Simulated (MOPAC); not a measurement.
**Geometry relaxation, with input and output: GeHCl3 (charge +1) (part 1 of 2)**

System: GeHCl3, charge +1, multiplicity 2.
Method: PM7, unrestricted, dispersion built in (MOPAC 23.2.5).

The geometry was optimised with PM7.

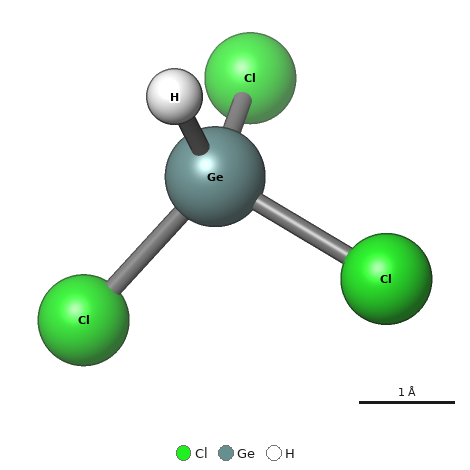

Fig. 1: The input geometry (ball-and-stick view, seen at a tilt). Sticks mark near contacts. Bond lengths as drawn: Cl–Ge 2.13 Å and Ge–H 1.46 Å.

The input (cl3geh.mop):
```
PM7 CHARGE=1 DOUBLET GNORM=0.05 CYCLES=300 DISP THREADS=1 AUX(PRECISION=6)
Cl3GeH, PM7

Cl    -1.194028 +1    -0.067370 +1     1.628344 +1
Ge     0.170710 +1     0.172723 +1     0.016384 +1
Cl     1.042998 +1    -1.755062 +1    -0.186823 +1
Cl    -1.092920 +1     0.327922 +1    -1.685798 +1
H      1.125180 +1     1.266330 +1     0.176056 +1
```

Machine: 1 thread of Arm Neoverse V2, 128 GiB of memory available, shared host.

Run as:
```bash
mopac cl3geh.mop
```

What the program printed:
```
MOPAC v23.2.5
PM7 CALCULATION RESULTS

 *  PM7        - The PM7 Hamiltonian to be used
 *  DOUBLET    - SPIN STATE DEFINED AS A DOUBLET
 *
 *
 *
 *                 CHARGE ON SYSTEM = +1
 *
 *
 *
 *  THREADS=1  - MULTI-THREADING NOT USED
 *  CYCLES=    - DO A MAXIMUM OF 300 STEPS
 *  GNORM      - EXIT WHEN GRADIENT NORM DROPS BELOW 0.050
 *  AUX        - OUTPUT AUXILIARY INFORMATION
 *  DISP       - PRINT DISPERSION AND HYDROGEN BOND ENERGIES
PM7 CHARGE=1 DOUBLET GNORM=0.05 CYCLES=300 DISP THREADS=1 AUX(PRECISION=6)
 Cl3GeH, PM7

   ATOM   CHEMICAL          X               Y               Z
  NUMBER   SYMBOL      (ANGSTROMS)     (ANGSTROMS)     (ANGSTROMS)

     1      Cl         -1.19402800  *  -0.06737000  *   1.62834400  *
     2      Ge          0.17071000  *   0.17272300  *   0.01638400  *
     3      Cl          1.04299800  *  -1.75506200  *  -0.18682300  *
     4      Cl         -1.09292000  *   0.32792200  *  -1.68579800  *
     5       H          1.12518000  *   1.26633000  *   0.17605600  *

          CARTESIAN COORDINATES

    NO.       ATOM           X           Y           Z

     1        Cl         -1.1940     -0.0674      1.6283
     2        Ge          0.1707      0.1727      0.0164
     3        Cl          1.0430     -1.7551     -0.1868
     4        Cl         -1.0929      0.3279     -1.6858
     5         H          1.1252      1.2663      0.1761

           Empirical Formula: H Cl3 Ge  =     5 atoms

      MOLECULAR POINT GROUP   :   C3v

 DOUBLET STATE CALCULATION

          UHF CALCULATION, NO. OF ALPHA ELECTRONS =   13
                           NO. OF BETA  ELECTRONS =   12

          Geometry optimization using EF

          DIAGONAL MATRIX USED AS START HESSIAN
```

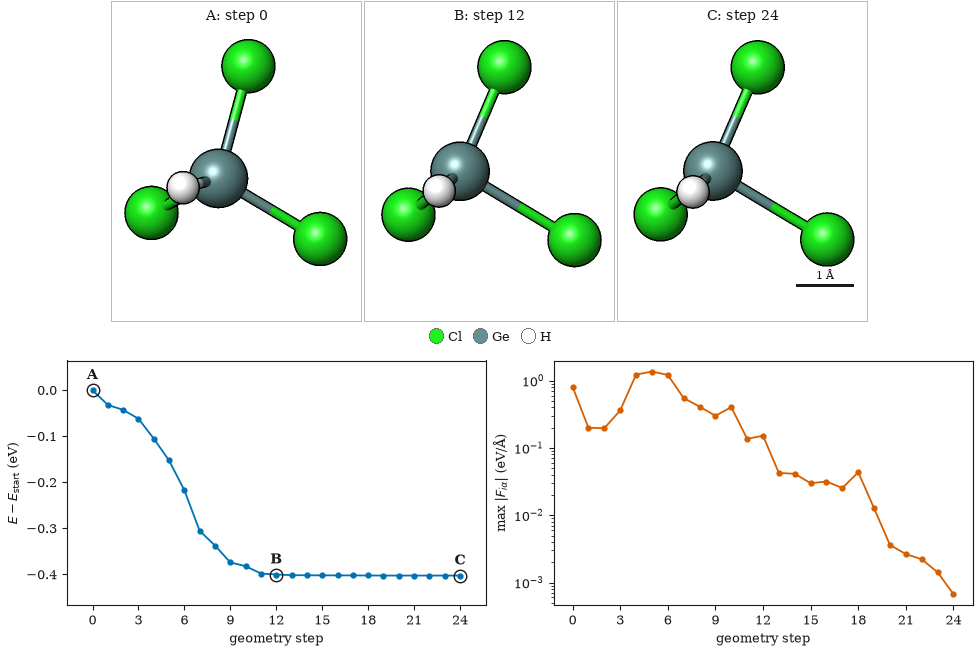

Fig. 2: Frames of the relaxation (ball-and-stick view, seen at a tilt) above the curves, on which the letters mark them (steps are counted from 0).

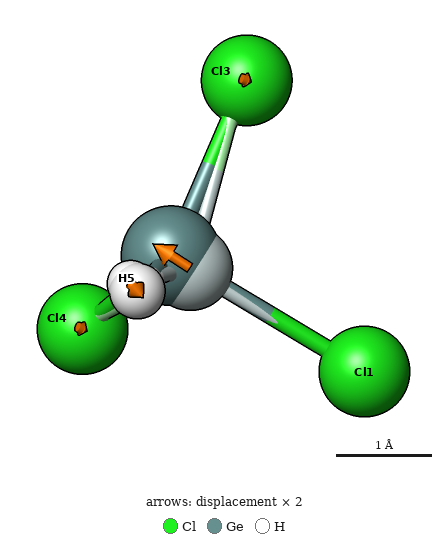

Fig. 3: Start (faint) and end (solid) with the displacements as orange arrows, magnified 2 times (ball-and-stick view, seen at a tilt). The two geometries are laid on each other by the best rigid fit. The atom that moves furthest after the best rigid fit is Ge2 (0.24 Å). Largest moves by element: Ge 0.24 Å, H 0.12 Å, Cl 0.07 Å. Among the contacts that change: Cl1–Ge2 2.126 → 2.389 Å, Ge2–Cl3 2.126 → 2.078 Å. Among the angles that change: Cl1–Ge2–H5 114.9° → 100.7°, Cl3–Ge2–H5 114.9° → 123.9°, Cl1–Ge2–Cl3 103.5° → 95.6°. The energy falls by 0.402 eV in 24 geometry steps. The largest force component goes from 0.81 to 0.00067 eV/Å. (Atoms are counted from 1 in the order of the input.)

```
 CYCLE:     1 TIME:   0.012 TIME LEFT:  2.00D  GRAD.:    29.104 HEAT:  177.3759
 CYCLE:     2 TIME:   0.004 TIME LEFT:  2.00D  GRAD.:    10.372 HEAT:  176.6362
 CYCLE:     3 TIME:   0.004 TIME LEFT:  2.00D  GRAD.:    10.036 HEAT:  176.3895
 CYCLE:     4 TIME:   0.008 TIME LEFT:  2.00D  GRAD.:    14.051 HEAT:  175.9473
 CYCLE:     5 TIME:   0.008 TIME LEFT:  2.00D  GRAD.:    44.182 HEAT:  174.9534
 CYCLE:     6 TIME:   0.008 TIME LEFT:  2.00D  GRAD.:    49.007 HEAT:  173.8571
 CYCLE:     7 TIME:   0.004 TIME LEFT:  2.00D  GRAD.:    42.695 HEAT:  172.3626
 CYCLE:     8 TIME:   0.008 TIME LEFT:  2.00D  GRAD.:    19.365 HEAT:  170.3309
 CYCLE:     9 TIME:   0.004 TIME LEFT:  2.00D  GRAD.:    15.259 HEAT:  169.5998
 CYCLE:    10 TIME:   0.004 TIME LEFT:  2.00D  GRAD.:    16.161 HEAT:  168.7527
 CYCLE:    11 TIME:   0.008 TIME LEFT:  2.00D  GRAD.:    15.898 HEAT:  168.5658
 CYCLE:    12 TIME:   0.004 TIME LEFT:  2.00D  GRAD.:     6.138 HEAT:  168.1992
 CYCLE:    13 TIME:   0.004 TIME LEFT:  2.00D  GRAD.:     4.991 HEAT:  168.1476
 CYCLE:    14 TIME:   0.004 TIME LEFT:  2.00D  GRAD.:     1.794 HEAT:  168.1169
 CYCLE:    15 TIME:   0.008 TIME LEFT:  2.00D  GRAD.:     1.719 HEAT:  168.1090
 CYCLE:    16 TIME:   0.004 TIME LEFT:  2.00D  GRAD.:     1.157 HEAT:  168.1066
 CYCLE:    17 TIME:   0.004 TIME LEFT:  2.00D  GRAD.:     1.234 HEAT:  168.1049
 CYCLE:    18 TIME:   0.004 TIME LEFT:  2.00D  GRAD.:     1.050 HEAT:  168.1035
 CYCLE:    19 TIME:   0.008 TIME LEFT:  2.00D  GRAD.:     1.497 HEAT:  168.1000
 CYCLE:    20 TIME:   0.004 TIME LEFT:  2.00D  GRAD.:     0.499 HEAT:  168.0968
 CYCLE:    21 TIME:   0.004 TIME LEFT:  2.00D  GRAD.:     0.160 HEAT:  168.0964
 CYCLE:    22 TIME:   0.004 TIME LEFT:  2.00D  GRAD.:     0.116 HEAT:  168.0963
 CYCLE:    23 TIME:   0.004 TIME LEFT:  2.00D  GRAD.:     0.091 HEAT:  168.0963
 CYCLE:    24 TIME:   0.004 TIME LEFT:  2.00D  GRAD.:     0.059 HEAT:  168.0962
 CYCLE:    25 TIME:   0.004 TIME LEFT:  2.00D  GRAD.:     0.029 HEAT:  168.0962

     GRADIENT =  0.02908 IS LESS THAN CUTOFF =  0.05000

 -------------------------------------------------------------------------------
 PM7 CHARGE=1 DOUBLET GNORM=0.05 CYCLES=300 DISP THREADS=1 AUX(PRECISION=6)
 Cl3GeH, PM7

     GEOMETRY OPTIMISED USING EIGENVECTOR FOLLOWING (EF).
     SCF FIELD WAS ACHIEVED

                              PM7 CALCULATION

          FINAL HEAT OF FORMATION =        168.09620 KCAL/MOL =     703.31450 KJ/MOL

          TOTAL ENERGY            =     -20616.01332 KCAL/MOL = ELECTRONIC ENERGY + CORE-CORE REPULSION
          ENERGY OF ATOMS         =      20784.36764 KCAL/MOL
                              SUM =        168.35432 KCAL/MOL
          DISPERSION ENERGY       =         -0.25812 KCAL/MOL
                              SUM =        168.09620 KCAL/MOL = FINAL HEAT OF FORMATION

          TOTAL ENERGY            =       -893.99495 EV
          ELECTRONIC ENERGY       =      -2020.94034 EV
          CORE-CORE REPULSION     =       1126.94539 EV
          COSMO AREA              =        133.66 SQUARE ANGSTROMS
          COSMO VOLUME            =        127.79 CUBIC ANGSTROMS

          GRADIENT NORM           =          0.02908          =       0.01301 PER ATOM
          IONIZATION POTENTIAL    =         16.046426 EV
          ALPHA SOMO LUMO (EV)    =        -16.046 -7.663
          BETA  SOMO LUMO (EV)    =        -16.050 -9.787
          NO. OF ALPHA ELECTRONS  =         13
          NO. OF BETA  ELECTRONS  =         12
          MOLECULAR WEIGHT        =        179.9569         POINT GROUP:  Cs

          MOLECULAR DIMENSIONS (Angstroms)

            Atom       Atom       Distance
           Cl     4   Cl     3     3.34418
           Cl     1    H     5     3.02585
           Cl     4   Cl     1     2.30230

          SCF CALCULATIONS        =         26

          WALL-CLOCK TIME         =      0.145 SECONDS
          COMPUTATION TIME        =      0.117 SECONDS

   ATOM   CHEMICAL          X               Y               Z
  NUMBER   SYMBOL      (ANGSTROMS)     (ANGSTROMS)     (ANGSTROMS)

     1      Cl         -1.25934915  *  -0.10925807  *   1.66443488  *
     2      Ge          0.29345910  *   0.19699051  *  -0.12549192  *
     3      Cl          0.99587297  *  -1.75888704  *  -0.11908439  *
     4      Cl         -1.14516203  *   0.32636251  *  -1.61949066  *
     5       H          1.06021017  *   1.34075041  *   0.37103102  *

                             CARTESIAN COORDINATES

   1   Cl       -1.259349147    -0.109258066     1.664434875
   2   Ge        0.293459102     0.196990513    -0.125491921
   3   Cl        0.995872965    -1.758887036    -0.119084392
   4   Cl       -1.145162034     0.326362514    -1.619490659
   5    H        1.060210173     1.340750409     0.371031020

           Empirical Formula: H Cl3 Ge  =     5 atoms

      MOLECULAR POINT GROUP   :   Cs

          ALPHA EIGENVALUES
 -32.93293 -30.61642 -29.88308 -23.49827 -19.05090 -18.64042 -18.32529 -17.84705
 -17.33493 -16.46773 -16.24844 -16.10119 -16.04643  -7.66350  -6.82273  -6.46728
  -3.75656  59.04056  59.11424  59.74197  59.83719  59.99209  63.11815  63.38112
  63.84847  64.29206  64.35194  64.41578  64.49594  64.64548  65.20094  65.27720

           BETA EIGENVALUES
 -30.65591 -29.83992 -28.05575 -23.35169 -18.72318 -18.43622 -18.23063 -17.18926
 -16.40451 -16.25283 -16.09562 -16.05045  -9.78663  -7.62034  -6.81623  -6.43332
  -3.68915  59.57067  59.76361  59.87850  60.44896  60.45171  63.13021  63.38834
  63.85699  64.30132  64.36685  64.41553  64.50499  64.66359  65.20246  65.28603

              NET ATOMIC CHARGES AND DIPOLE CONTRIBUTIONS

  ATOM NO.   TYPE          CHARGE      No. of ELECS.   s-Pop       p-Pop       d-Pop
    1         Cl           0.286438        6.7136     1.99642     4.71281     0.00434
    2         Ge           0.645960        3.3540     1.24773     2.10631
    3         Cl          -0.063946        7.0639     1.99569     5.06354     0.00471
    4         Cl          -0.063768        7.0638     1.99569     5.06336     0.00471
    5          H           0.195316        0.8047     0.80468
 DIPOLE           X         Y         Z       TOTAL
 POINT-CHG.     0.953     3.200     3.085     4.546
 HYBRID        -0.256    -0.343    -0.112     0.443
 SUM            0.697     2.857     2.973     4.182

          ATOMIC ORBITAL ELECTRON POPULATIONS

     Atom    s        px        py        pz      x^2-y^2     xz        z^2       yz        xy
    1 Cl   1.99642   1.70825   1.40863   1.59593   0.00050   0.00261   0.00064   0.00031   0.00028
    2 Ge   1.24773   0.67078   0.82939   0.60615
    3 Cl   1.99569   1.85690   1.29133   1.91531   0.00193   0.00016   0.00110   0.00015   0.00137
    4 Cl   1.99569   1.56764   1.95634   1.53938   0.00072   0.00314   0.00055   0.00016   0.00014
    5  H   0.80468

                    (SZ)    =    0.500000
                    (S**2)  =    0.750901

          ATOMIC ORBITAL SPIN POPULATIONS

    Atom   Total    s     px     py     pz   x^2-y^2  xz     z^2    yz     xy
         Atomic
    1 Cl  0.9897  0.001  0.168  0.578  0.243 -0.000 -0.000  0.000 -0.000 -0.000
    2 Ge -0.0234 -0.003 -0.007 -0.006 -0.007
    3 Cl  0.0092 -0.000 -0.000  0.011 -0.001  0.000  0.000  0.000  0.000 -0.000
    4 Cl  0.0093 -0.000  0.004 -0.001  0.006 -0.000 -0.000  0.000  0.000  0.000
    5  H  0.0152  0.015

 *                    *
 * JOB ENDED NORMALLY *
 *                    *

 TOTAL JOB TIME:             0.15 SECONDS

 == MOPAC DONE ==
```
